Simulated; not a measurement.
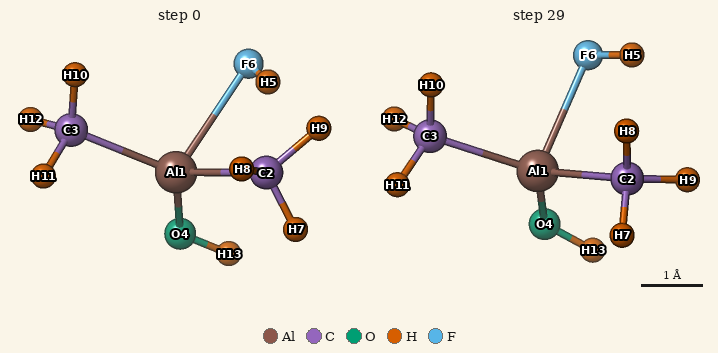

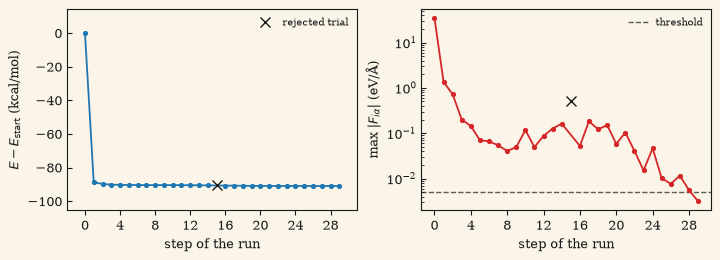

First and last geometry of a relaxation of C2H8AlFO (started from a transition state, displaced along its imaginary mode), with the history of the run. Style: ball-and-stick. Shown from a free direction.

Computed with RKS PBE0-D4/def2-TZVP. (force threshold 0.005 eV/Å; at most 200 steps)

Read the history and describe the run.

Answer. It converged. The atom that moves furthest after the best rigid fit is H9 (0.98 Å). By element the largest moves are H 0.98 Å, F 0.35 Å, O 0.20 Å, C 0.11 Å, Al 0.05 Å. Some distances before and after: H5–F6 0.677 → 0.931 Å, Al1–F6 2.249 → 2.182 Å, C2–H9 1.139 → 1.097 Å, C2–H8 1.130 → 1.097 Å. Among the angles between lasting bonds that change: Al1–F6–H5 72.0° → 97.4°, Al1–C2–H9 127.2° → 114.5°, C2–Al1–F6 76.4° → 87.3°. Among other motions, groups turn about Al1–C2 by about 60°. After 28 accepted moves (29 points after the start) the energy has fallen by 90.9 kcal/mol. Largest force component: 35 eV/Å at the start, 0.0031 eV/Å at the end. The line search rejected the trial step at point 15 of the run, counted from 0.

```
step  E − E(0), kcal/mol  largest force component, eV/Å      note
   0                0.00                        34.9103          
   1              -88.75                         1.3497          
   2              -89.62                         0.7218          
   3              -90.08                         0.1984          
   4              -90.22                         0.1438          
   5              -90.31                         0.0699          
   6              -90.33                         0.0661          
   7              -90.34                         0.0540          
   8              -90.36                         0.0405          
   9              -90.37                         0.0492          
  10              -90.38                         0.1170          
  11              -90.40                         0.0493          
  12              -90.41                         0.0873          
  13              -90.48                         0.1260          
  14              -90.50                         0.1621          
  15              -90.25                         0.5075  rejected
  16              -90.65                         0.0522          
  17              -90.67                         0.1841          
  18              -90.77                         0.1213          
  19              -90.82                         0.1507          
  20              -90.85                         0.0581          
  21              -90.87                         0.1032          
  22              -90.88                         0.0408          
  23              -90.89                         0.0151          
  24              -90.89                         0.0463          
  25              -90.90                         0.0101          
  26              -90.90                         0.0076          
  27              -90.90                         0.0116          
  28              -90.90                         0.0055          
  29              -90.90                         0.0031
```

Time and hardware: the PBE0-D4/def2-TZVP run behind this (13 atoms in its input) took 1.8 min on 8 threads of Intel Xeon at 2.5 GHz. The command was `dft run in.yaml --threads 8 --pin off --events-out ev --progress --plain --max-ram 19148MiB`. The host was shared, so the time is rough. The program was a development build.
